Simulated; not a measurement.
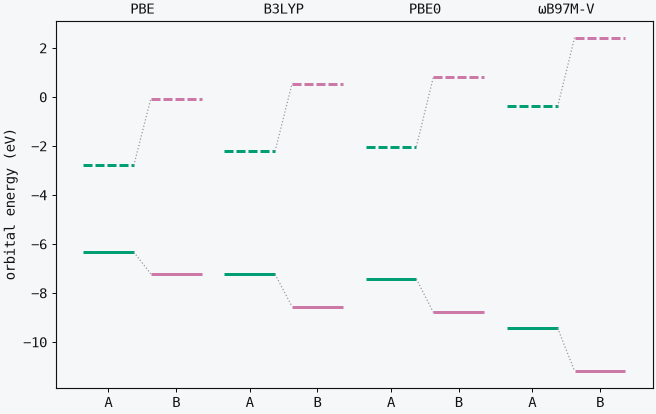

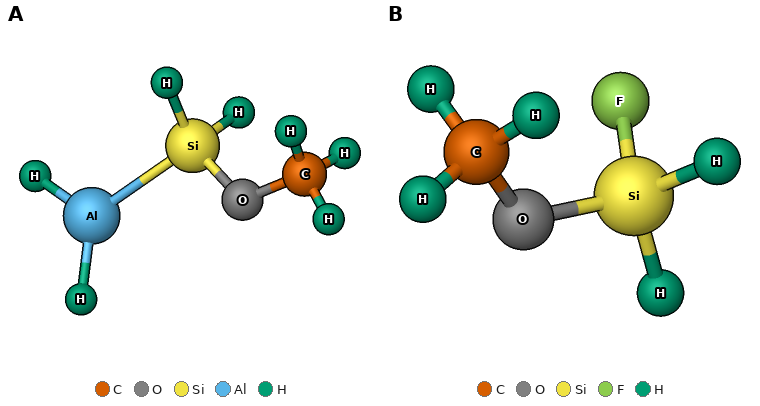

One change: A, CH₇AlOSi (SMILES CO[SiH2][AlH2]), becomes B, CH₅FOSi (SMILES CO[SiH2]F). AlH₂ on Si is replaced by F. HOMO (solid) and LUMO (dashed) computed in def2-TZVPP at PBE0-D4/def2-TZVP geometries, both minima by their frequencies, gas phase. Empty levels above zero depend strongly on the basis.

**What does the change do to HOMO and LUMO?**

PBE: the HOMO falls by 0.89 eV, the LUMO rises by 2.71 eV, and the separation goes from 3.54 to 7.14 eV. B3LYP: the HOMO falls by 1.31 eV, the LUMO rises by 2.76 eV, and the separation goes from 5.03 to 9.10 eV. PBE0: the HOMO falls by 1.36 eV, the LUMO rises by 2.83 eV, and the separation goes from 5.40 to 9.60 eV. ωB97M-V: the HOMO falls by 1.75 eV, the LUMO rises by 2.81 eV, and the separation goes from 9.05 to 13.61 eV.

**Do the functionals agree on the effect?**

They agree on the direction for both levels; the HOMO shift lies between −1.75 and −0.89 eV and the LUMO shift between 2.71 and 2.83 eV, while the separations themselves differ by up to 6.5 eV between functionals.

Known limits of this run: one conformer of each flexible molecule.
